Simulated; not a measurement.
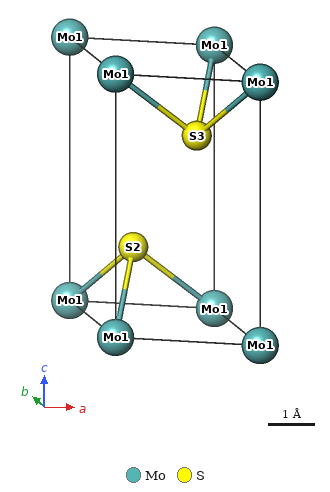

*The structure as given in the input (ball-and-stick view of the cell of the calculation, seen slightly off an axis; atoms are numbered from 1 in the order of the input).*

Single-point calculation of MoS$_{2}$

- system: MoS$_{2}$ (P-3m1, 3 atoms in the cell)
- method: density functional or hybrid calculation with the settings of its input, plane waves

The structure was built on a prototype by a generator. The geometry comes from this level: r2scan-rvv10.

### Input
```yaml
crystal:
  lattice:
    - [3.2202374436, 0.0, 0.0]
    - [-1.6101187218, 2.7888074324, 0.0]
    - [0.0, 0.0, 5.9450268531]
  atoms:
    - { symbol: Mo, position: [0.0, 0.0, 0.0] }
    - { symbol: S, position: [0.3333333333, 0.6666666667, 0.2600310815] }
    - { symbol: S, position: [0.6666666667, 0.3333333333, 0.7399689185] }
kpoints:
  mp_grid: { grid: [6, 6, 2] }
hamiltonian:
  xc: { exchange: pbe, correlation: pbe, exx: { coeff: 1.5 } }
scf:
  occupations: { method: fermi_dirac, width: 0.02 }
  n_extra_bands: 4
output:
  forces: true
  stress: true
  eigenvalues: true
```

Hardware: 4 CPU threads, shared host.

Launched with:
```bash
dft run input.yaml --threads 4 --pin off --max-ram 3686MiB --backend cpu --events-out ev --progress --plain --runs-dir out
```

### Log
```
Error: invalid value for `hamiltonian.xc.exx.coeff`: must be finite and in (0, 1]; got 1.5
```

### What the run reported

```csv
quantity,value
outcome,refused by the program
space group (tolerance 0.01 Å),P-3m1 (164)
```

### Diagnosis

Some settings of this run were drawn to be unusual or wrong. The program refused the input: “invalid value for `hamiltonian.xc.exx.coeff`: must be finite and in (0, 1]; got 1.5”

Timing: the run behind this (3 atoms in its input) lasted 0.02 s of wall time on 4 threads (processor not recorded). The program was a development build.
